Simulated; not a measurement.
# SnSe2/SnSe2/SnSe2 (1T multilayer): band gap by G0W0 on PBE, part 2 of 3

Aim: the quasiparticle gap of SnSe2/SnSe2/SnSe2 (1T multilayer), starting from PBE.

PBE, then G0W0 on it, plane waves, PAW. Known limits of the many-body steps: not at the basis limit; coarse mesh for a sheet; no spin-orbit coupling.

So far: Starting point; Relaxing the structure.

### 3. Bands along the symmetry lines

The cheap functional maps the bands first; the places of the edges decide which points the dearer methods must see.

This step: DFT, PBE, plane waves, PAW; PAW set soft_1.

The cell differs from the one that the last finished run ended in (c 58.600 → 53.500 Å).

Contents of input.yaml:

```yaml
crystal:
  lattice:
    - [3.839242857, 0.0, 0.0]
    - [-1.9196214285, 3.3248818455, 0.0]
    - [0.0, 0.0, 53.5]
  atoms:
    - { symbol: Sn, position: [0.0, 0.0, 0.3879636365] }
    - { symbol: Se, position: [0.3333333333, 0.6666666667, 0.4177533485] }
    - { symbol: Se, position: [0.6666666667, 0.3333333333, 0.3581780851] }
    - { symbol: Sn, position: [0.0, 0.0, 0.5] }
    - { symbol: Se, position: [0.3333333333, 0.6666666667, 0.5297559054] }
    - { symbol: Se, position: [0.6666666667, 0.3333333333, 0.4702440946] }
    - { symbol: Sn, position: [0.0, 0.0, 0.6120363635] }
    - { symbol: Se, position: [0.3333333333, 0.6666666667, 0.6418219149] }
    - { symbol: Se, position: [0.6666666667, 0.3333333333, 0.5822466515] }
  periodic: [true, true, false]
kpoints:
  mp_grid: { grid: [6, 6, 1] }
  band_path:
    path:
      - [0, 0, 0]
      - [0.5, 0, 0]
      - [0.3333333333333, 0.3333333333333, 0]
      - [0, 0, 0]
    npoints: 10
hamiltonian:
  xc: pbe
  pseudopotentials: { kind: paw, paw: { folder: soft_1 } }
scf:
  occupations: { method: fermi_dirac, width: 0.02 }
  n_extra_bands: 7
output:
  eigenvalues: true
  forces: true
  stress: true
  write_density: true
  write_potential: true
  elf: true
  volumetric_format: npy
```

On the command line:

```
dft run input.yaml --threads 3 --pin off --max-ram 92160MiB --backend cuda --events-out ev --progress --plain --runs-dir out --devices 1 --max-vram 13GiB
```

Numbers of over 12 decimals in the logs are rounded to 6 here.

Output:

```text
[...]
GPUs: using 1 of 1 available (devices: 1).
[...]
GPU FFT provider: cuFFT
GPU libraries: cuBLAS 13.8.2, cuFFT 12.4.0, cuSOLVER 12.3.4
Crystal: 9 atoms, lattice volume = 682.929 Å³
Basis set: ecut = 420 eV, 13307 PW (Γ), exchange–correlation on 54×54×720 points (8 copies of the dense FFT grid, shifted against one another)
Bands: 76, of which v1, the nominal top of the filled ones, is band 69 counted from 1 (68 counted from 0)
Symmetry: 12 space group operations
[...]
k-points: 7 of 36
[...]
GPU buffer pool allocated for 262440 grid points (all kernels)
[...]
SCF iter  10: F=-50890.301536 eV  HF=-50890.301536 eV  |F-HF|=4.58e-8  |Δ(HF+E_count)|=   2.04e-7  Δρ=2.22e-6  dr2=3.05e-8  ethr=7.25e-11  ⟨swp⟩=23.9  Hψ=6080  notcnv=0
SCF 1 converged in 10 iterations: F = -50890.301536 eV  dr2 = 3.05e-8
[...]
NSCF: frozen V_eff on 31 k-points
SCF converged after 10 iterations
Free energy (F): -50890.301536 eV
[...]
Internal energy: -50890.301536 eV  (E = F + TS)
E sigma→0 (E₀):  -50890.301536 eV
Fermi energy:    -5.579003 eV
[...]
--- Forces (eV/Å), atoms counted from 1 ---
  atom   1  Sn    -0.00000000     0.00000000    -0.06768813
  atom   2  Se    -0.00000000     0.00000000    -0.02583247
  atom   3  Se     0.00000000    -0.00000000    -0.09690704
  atom   4  Sn     0.00000000     0.00000000     0.00000000
  atom   5  Se    -0.00000000     0.00000000    -0.00750867
  atom   6  Se     0.00000000    -0.00000000     0.00750867
  atom   7  Sn     0.00000000    -0.00000000     0.06768813
  atom   8  Se     0.00000000     0.00000000     0.09690704
  atom   9  Se     0.00000000    -0.00000000     0.02583247
  max |Σ_I F_I| component: 1.39e-17 eV/Å
--- 2D stress c σ (N/m, compression-positive) ---
        3.849076       0.000000       0.000000
        0.000000       3.849076       0.000000
        0.000000       0.000000       0.000000
  P = ½ c Tr σ = 3.8491 N/m
--- Band table (eV; the first three rows and the last of 7) ---
  k-point 0: bands = [... 65 lower, -6.1022, -6.1022, -6.0415, -6.0415, -4.8006, -4.1708, -3.5981, -2.9387, ... 3 higher]
  k-point 1: bands = [... 65 lower, -6.2106, -6.0396, -6.0070, -5.9279, -4.0158, -3.7966, -3.5913, -2.2522, ... 3 higher]
  k-point 2: bands = [... 65 lower, -6.4763, -6.3351, -6.2464, -6.0734, -4.9679, -4.6279, -4.4040, -1.9795, ... 3 higher]
  k-point 6: bands = [... 65 lower, -6.8673, -6.8673, -6.3429, -6.3429, -4.7623, -4.2439, -3.7311, -1.3038, ... 3 higher]
```

Elapsed: 10 s, on 1 × NVIDIA H100 80GB HBM3 (shared by 6 runs) with 3 threads of AMD EPYC 7R13 (Zen 3), shared host; peak memory 1.3 GiB; 10 s of CPU time.

This step gave:

```yaml
filled_bands: 69
gap: 0.6446 eV
valence_top_at: k = (0.100, 0.100, 0.000)
conduction_bottom_at: M
least_direct_gap: 0.9270 eV
cell_height: 53.50 Å
thickness_between_outer_atoms: 15.17 Å
ionisation_potential_top_face: 5.888 eV
electron_affinity_top_face: 5.243 eV
```

The gap is indirect, with the least direct gap 0.28 eV higher.

The electronic bands at the labelled points (eV, zero at the top of the highest nominally filled band):

| point | band 66 | band 67 | band 68 | band 69 | band 70 | band 71 | band 72 | band 73 |
| --- | --- | --- | --- | --- | --- | --- | --- | --- |
| Γ | -0.21 | -0.21 | -0.15 | -0.15 | 1.09 | 1.72 | 2.29 | 2.95 |
| M | -0.80 | -0.73 | -0.48 | -0.29 | 0.64 | 0.70 | 1.08 | 3.75 |
| K | -0.98 | -0.98 | -0.46 | -0.46 | 1.13 | 1.64 | 2.16 | 4.58 |
| Γ | -0.21 | -0.21 | -0.15 | -0.15 | 1.09 | 1.72 | 2.29 | 2.95 |

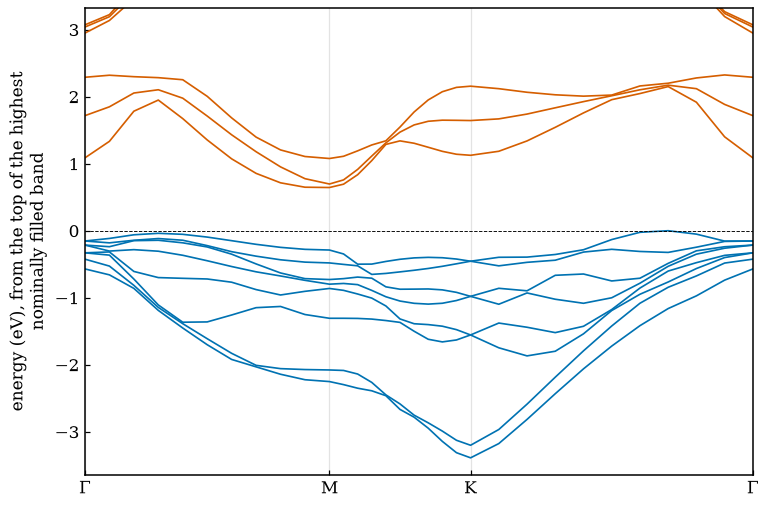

Electronic bands along the path; lines of filled and empty bands in two colours.

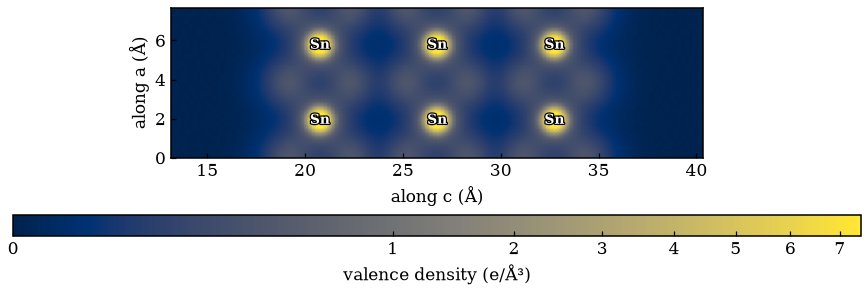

Valence density in the ca plane at fractional y = 0.000, with atoms of Sn within 0.2 Å of it. It is the smooth field of the valence electrons, not physical close to the nuclei. The map starts off the cell's origin, so that atoms lie inside it. The colour scale is stretched toward low values. The far vacuum is left out of the map.

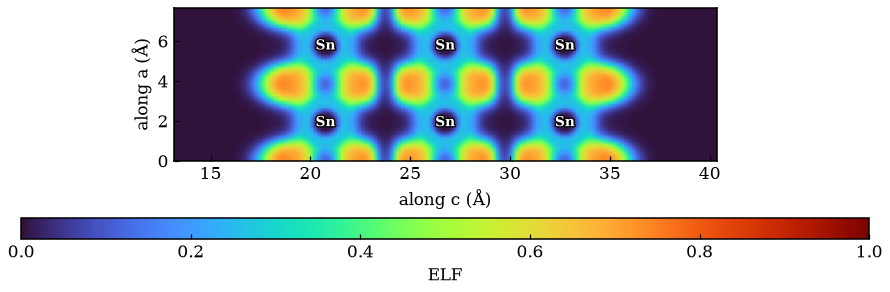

ELF in the ca plane at fractional y = 0.000, with atoms of Sn within 0.2 Å of it. It is the smooth field of the valence electrons, not physical close to the nuclei. The map starts off the cell's origin, so that atoms lie inside it. The far vacuum is left out of the map.

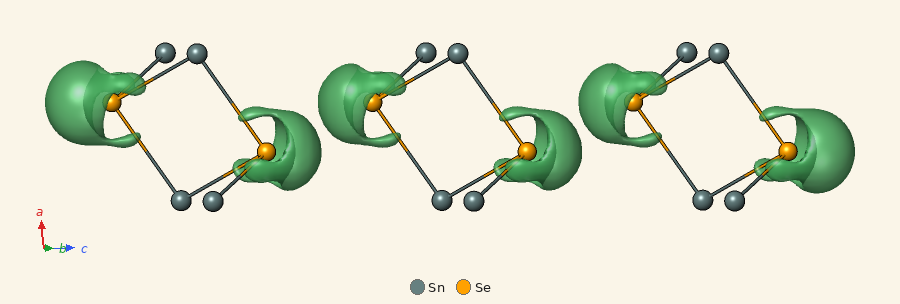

Surface of ELF = 0.79.

### 4. The quasiparticle correction

Now the one-shot GW correction: screening in the RPA, then the self-energy of the levels asked for. This step takes PAW set soft_1 files.

This step: G0W0 on PBE, plane waves, PAW; PAW set soft_1.

input.yaml, the sections that differ from step 3:

```yaml
kpoints:
  mp_grid: { grid: [6, 6, 1] }
scf:
  occupations: { method: fixed }
  convergence: { dr2_threshold: 1.0e-10 }
gw:
  n_empty_bands: 908
  ecut_chi: 70.0
  qp_bands: [v3, c3]
  qp_kpoints: band_edges
  screening: { model: contour_deformation }
# crystal, hamiltonian: as in step 3
# output: removed
```

Output:

```text
GPUs: using 1 of 1 available (devices: 1).
[...]
GPU FFT provider: cuFFT
GPU libraries: cuBLAS 13.8.2, cuFFT 12.4.0, cuSOLVER 12.3.4
Crystal: 9 atoms, lattice volume = 682.929 Å³
Basis set: ecut = 420 eV, 13307 PW (Γ)
Bands: 83, of which v1, the nominal top of the filled ones, is band 69 counted from 1 (68 counted from 0)
Symmetry: 12 space group operations
[...]
k-points: 7 of 36
[...]
GPU buffer pool allocated for 262440 grid points (all kernels)
[...]
SCF iter  13: F=-50890.301561 eV  HF=-50890.301561 eV  |F-HF|=1.27e-9  |Δ(HF+E_count)|=  7.35e-10  Δρ=5.53e-8  dr2=7.03e-11  ethr=1.00e-12  ⟨swp⟩=22.6  Hψ=3842  notcnv=0
SCF 1 converged in 13 iterations: F = -50890.301561 eV  dr2 = 7.03e-11
[...]
the band table was solved once the SCF had ended and its energy, with any forces and stress, was formed, with the checks that follow a solve (2947 applications of the Hamiltonian). They found nothing against the state; the energy, forces and stress were not computed again (output.eigenvalues in the input reference)
[...]
G₀W₀ screening: q 1/7
[... further progress lines ...]
SCF converged after 13 iterations
Free energy (F): -50890.301561 eV
[...]
Internal energy: -50890.301561 eV  (E = F + TS)
E sigma→0 (E₀):  -50890.301561 eV
Fermi energy:    -5.927886 eV
[...]
--- Band table (eV; the first three rows and the last of 7) ---
  k-point 0: bands = [... 65 lower, -6.1021, -6.1021, -6.0415, -6.0415, -4.8005, -4.1707, -3.5981, -2.9386, ... 10 higher]
  k-point 1: bands = [... 65 lower, -6.2105, -6.0395, -6.0069, -5.9279, -4.0158, -3.7966, -3.5913, -2.2521, ... 10 higher]
  k-point 2: bands = [... 65 lower, -6.4762, -6.3350, -6.2463, -6.0733, -4.9679, -4.6278, -4.4039, -1.9794, ... 10 higher]
  k-point 6: bands = [... 65 lower, -6.8673, -6.8673, -6.3428, -6.3428, -4.7622, -4.2438, -3.7310, -1.3037, ... 10 higher]
  ° read free of the cell's end (the report's vacuum.weakly_bound_levels)
--- G₀W₀: contour deformation, 7 samples at zero and on the imaginary axis and 1 off it, 36 q-points, 908 empty bands' worth ---
  eigenvalues of the whole cell's RPA ε∞ on this k-mesh (on a slab, of 1 + 4πα/V) = 1.3007, 5.3938, 5.3938; static W/v taken at q = 0 is 0.314710
  gw.qp_kpoints: band_edges: 7 of 7 stored k-points solved, in 1 pass; an edge of the gap read off the rows below is read off those points alone
    ik  band        ε_KS         Σx   Σc(E_QP)       V_xc       Z   E_QP_lin       E_QP  E_QP is
     0    67     -6.1021   -17.4610     1.6968   -15.4733  0.7105    -6.3965    -6.3930  root
     0    68     -6.0415   -17.4979     1.6615   -15.5573  0.7157    -6.3236    -6.3206  root
     0    69     -6.0415   -17.4979     1.6615   -15.5573  0.7157    -6.3236    -6.3206  root
     0    70     -4.8005   -11.9667    -2.6871   -14.9854  0.7557    -4.4663    -4.4690  root
     0    71     -4.1707   -11.9532    -2.8460   -15.2040  0.7444    -3.7605    -3.7660  root
     0    72     -3.5981   -11.9099    -3.2170   -15.5587  0.7341    -3.1590    -3.1662  root
     1    67     -6.0395   -17.4498     1.7122   -15.4406  0.7119    -6.3400    -6.3365  root
     1    68     -6.0069   -17.2616     1.7494   -15.2231  0.7191    -6.2992    -6.2960  root
     1    69     -5.9279   -17.5281     1.6551   -15.5940  0.7180    -6.2097    -6.2069  root
     1    70     -4.0158   -11.6852    -3.0797   -15.1560  0.7331    -3.6195    -3.6246  root
     1    71     -3.7966   -11.9004    -3.1526   -15.4831  0.7233    -3.3603    -3.3666  root
     1    72     -3.5913   -12.0905    -3.2734   -15.8019  0.7206    -3.1466    -3.1533  root
     2    67     -6.3350   -16.9448     1.8244   -14.8067  0.7109    -6.6536    -6.6487  root
     2    68     -6.2463   -17.3386     1.8103   -15.2115  0.7065    -6.5678    -6.5631  root
     2    69     -6.0733   -17.4610     1.7226   -15.4447  0.7148    -6.3703    -6.3670  root
     2    70     -4.9679   -11.1988    -2.7611   -14.2626  0.7429    -4.6628    -4.6652  root
     2    71     -4.6278   -11.1098    -2.9445   -14.4051  0.7349    -4.2728    -4.2770  root
     2    72     -4.4039   -10.9038    -3.1176   -14.3557  0.7373    -4.0659    -4.0696  root
     3    67     -6.6162   -17.1892     1.9999   -14.8675  0.6951    -6.9425    -6.9381  root
     3    68     -6.3684   -17.3013     1.8657   -15.1116  0.7025    -6.6984    -6.6925  root
     3    69     -6.1759   -17.4300     1.7627   -15.3661  0.7124    -6.4811    -6.4772  root
     3    70     -5.2431   -11.2806    -2.6206   -14.1694  0.7424    -4.9733    -4.9750  root
     3    71     -5.1908   -10.9886    -2.7153   -13.9873  0.7422    -4.9055    -4.9075  root
     3    72     -4.8102   -11.4812    -2.7441   -14.5190  0.7398    -4.5139    -4.5165  root
     4    67     -6.6374   -16.8928     2.0405   -14.4940  0.6979    -7.0029    -6.9957  root
     4    68     -6.1651   -17.2489     1.8161   -15.1199  0.7123    -6.4821    -6.4779  root
     4    69     -6.0198   -17.3331     1.7615   -15.2750  0.7167    -6.3198    -6.3164  root
     4    70     -3.9324   -11.7814    -3.2000   -15.3742  0.7250    -3.5338    -3.5397  root
     4    71     -3.8741   -11.9081    -3.1815   -15.5169  0.7171    -3.4387    -3.4469  root
     4    72     -3.8637   -12.0328    -3.1413   -15.5990  0.7183    -3.4327    -3.4388  root
     5    67     -6.7256   -16.7193     1.9702   -14.4094  0.6921    -7.0716    -7.0653  root
     5    68     -6.3793   -17.0258     1.8417   -14.8729  0.7072    -6.6957    -6.6905  root
     5    69     -6.3270   -17.1821     1.8943   -14.9657  0.7093    -6.6544    -6.6492  root
     5    70     -4.4746   -11.6139    -2.8729   -14.8268  0.7328    -4.1309    -4.1346  root
     5    71     -4.3580   -11.5485    -2.9783   -14.9026  0.7272    -3.9768    -3.9822  root
     5    72     -4.1767   -11.7059    -3.0809   -15.1687  0.7245    -3.7894    -3.7948  root
     6    67     -6.8673   -16.8081     2.1320   -14.3162  0.6845    -7.2343    -7.2272  root
     6    68     -6.3428   -17.1605     1.8798   -14.9643  0.7085    -6.6644    -6.6593  root
     6    69     -6.3428   -17.1605     1.8798   -14.9643  0.7085    -6.6644    -6.6593  root
     6    70     -4.7622   -10.7920    -2.8885   -13.9917  0.7401    -4.4484    -4.4511  root
     6    71     -4.2438   -11.1230    -3.1335   -14.6466  0.7241    -3.8476    -3.8538  root
     6    72     -3.7310   -11.6700    -3.4457   -15.5443  0.7074    -3.2926    -3.3024  root
```

The job ended after 63 s (1 × NVIDIA H100 80GB HBM3 (shared by 6 runs) with 3 threads; peak memory 3.9 GiB; 1.8 min of CPU time).

Numbers from this step:

```yaml
bands_summed: 977
plane_waves_in_the_screening_matrix: 955
q_points_in_the_mesh: 36
g0w0_gap_on_the_mesh: 1.232 eV
k_of_the_valence_top: 0, 0.1667, 0
k_of_the_conduction_bottom: 0, -0.5, 0
starting_gap_on_the_mesh: 0.6848 eV
z_at_the_valence_top: 0.7180
z_at_the_conduction_bottom: 0.7424
least_direct_g0w0_gap_on_the_computed_points: 1.502 eV
```

The gap on the mesh goes from 0.68 eV to 1.23 eV, a correction of +0.55 eV. Between the two edge states, bare exchange in place of the xc potential would open the gap by 4.82 eV, and correlation takes back 4.28 eV. The start differs from the 0.64 eV found before because this mesh misses an edge.

Limits: finite bands, cutoff and mesh; coarse mesh for a sheet; no spin-orbit coupling. v1 is the top filled band, c1 the lowest empty one. Levels before and after the correction, in eV, zero at the valence-band top of each column:

|  | conduction bottom | valence top |
| --- | --- | --- |
| Kohn-Sham | 0.68 | 0.00 |
| G0W0 | 1.23 | 0.00 |

|  | level | occupation | energy (eV) |
| --- | --- | --- | --- |
| Kohn-Sham | (0 0.167 0) v3 | 2 | -0.112 |
| Kohn-Sham | (0 0.167 0) v2 | 2 | -0.079 |
| Kohn-Sham | (0 0.167 0) v1 | 2 | 0.000 |
| Kohn-Sham | (0 0.167 0) c1 | 0 | 1.912 |
| Kohn-Sham | (0 0.167 0) c2 | 0 | 2.131 |
| Kohn-Sham | (0 0.167 0) c3 | 0 | 2.337 |
| Kohn-Sham | (0 -0.5 0) v3 | 2 | -0.688 |
| Kohn-Sham | (0 -0.5 0) v2 | 2 | -0.441 |
| Kohn-Sham | (0 -0.5 0) v1 | 2 | -0.248 |
| Kohn-Sham | (0 -0.5 0) c1 | 0 | 0.685 |
| Kohn-Sham | (0 -0.5 0) c2 | 0 | 0.737 |
| Kohn-Sham | (0 -0.5 0) c3 | 0 | 1.118 |
| G0W0 | (0 0.167 0) v3 | 2 | -0.130 |
| G0W0 | (0 0.167 0) v2 | 2 | -0.089 |
| G0W0 | (0 0.167 0) v1 | 2 | 0.000 |
| G0W0 | (0 0.167 0) c1 | 0 | 2.582 |
| G0W0 | (0 0.167 0) c2 | 0 | 2.840 |
| G0W0 | (0 0.167 0) c3 | 0 | 3.054 |
| G0W0 | (0 -0.5 0) v3 | 2 | -0.731 |
| G0W0 | (0 -0.5 0) v2 | 2 | -0.486 |
| G0W0 | (0 -0.5 0) v1 | 2 | -0.270 |
| G0W0 | (0 -0.5 0) c1 | 0 | 1.232 |
| G0W0 | (0 -0.5 0) c2 | 0 | 1.299 |
| G0W0 | (0 -0.5 0) c3 | 0 | 1.690 |

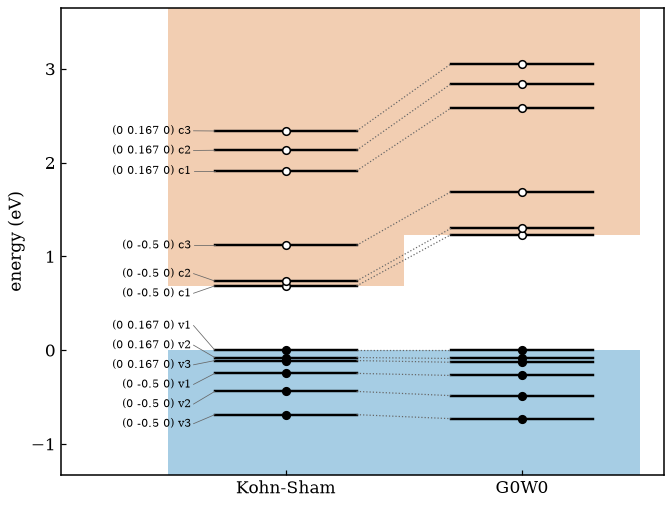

Levels before and after the correction. Shaded: valence and conduction bands. Filled marks are occupied levels, open marks empty ones.

The parts of the quasiparticle energy at the two band edges (eV; QP = start + Σx + Σc − Vxc):

| run | edge | start | Σx | Σc | Vxc | Z | QP |
| --- | --- | --- | --- | --- | --- | --- | --- |
| G0W0 | valence top | -5.93 | -17.53 | 1.66 | -15.59 | 0.72 | -6.21 |
| G0W0 | conduction bottom | -5.24 | -11.28 | -2.62 | -14.17 | 0.74 | -4.97 |

The mesh misses an edge: the PBE gap is 0.68 eV on it and 0.64 eV over path and its own mesh together. Taking the shift of +0.55 eV as rigid gives 1.19 eV for the zone.

(Continued in part 3 of 3.)

[Paths, hosts, dates, memory and timing lines, banners, echoed tables and standing remarks are left out of the program output.]

[Logs are printed without paths, hosts, clocks, repeated set-up lines and the standing remarks that a program may print on its own settings, such as how far it seeks lower states.]

[Runs of the session that timed out or met a known fault of the program may be left out.]

[Cells called generated may have been cut or substituted from an entry of the Crystallography Open Database or the Materials Project.]

[Hosts, paths, dates, database ids (printed as entryN), source tags and the programs' standing remarks are cut or masked in the printed files.]
